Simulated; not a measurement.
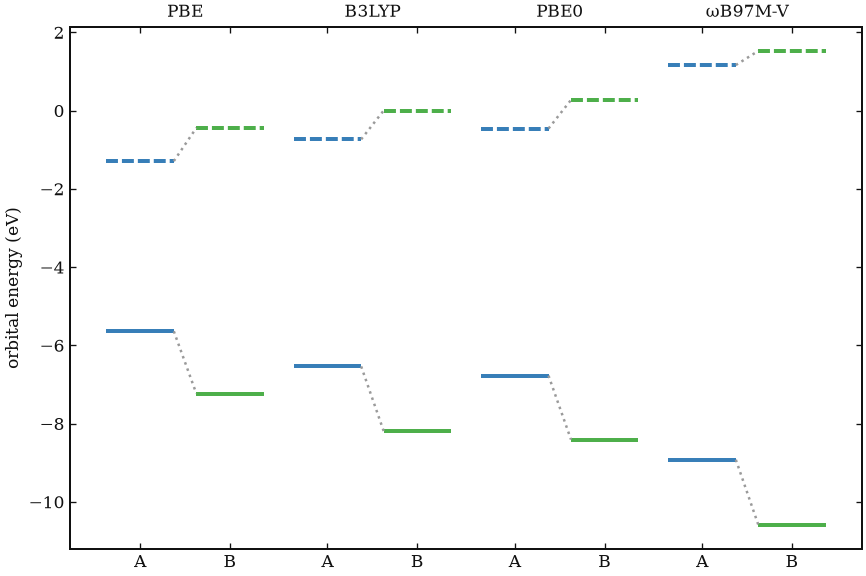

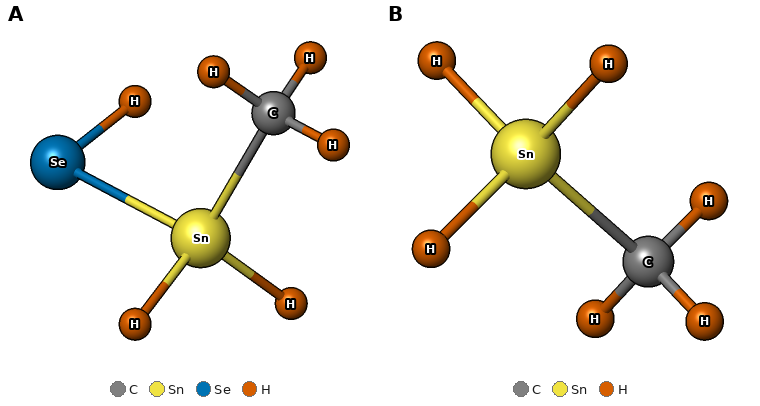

One change: A, CH₆SeSn (SMILES [CH3][SnH2][SeH]), becomes B, CH₆Sn (SMILES [CH3][SnH3]). SeH on Sn is replaced by H. HOMO (solid) and LUMO (dashed) computed in def2-TZVPP at PBE0-D4/def2-TZVP geometries, both minima by their frequencies, gas phase. Empty levels above zero depend strongly on the basis.

Q: What does the change do to HOMO and LUMO?

A: PBE: the HOMO falls by 1.59 eV, the LUMO rises by 0.85 eV, and the separation goes from 4.35 to 6.79 eV. B3LYP: the HOMO falls by 1.65 eV, the LUMO rises by 0.73 eV, and the separation goes from 5.80 to 8.19 eV. PBE0: the HOMO falls by 1.63 eV, the LUMO rises by 0.73 eV, and the separation goes from 6.32 to 8.68 eV. ωB97M-V: the HOMO falls by 1.67 eV, the LUMO rises by 0.36 eV, and the separation goes from 10.09 to 12.12 eV.

Q: Do the functionals agree on the effect?

A: They agree on the direction for both levels; the HOMO shift lies between −1.67 and −1.59 eV and the LUMO shift between 0.36 and 0.85 eV, while the separations themselves differ by up to 5.7 eV between functionals.

Known limits of this run: core potentials past krypton; spin-orbit coupling is left out, and with Sn it can shift these values.
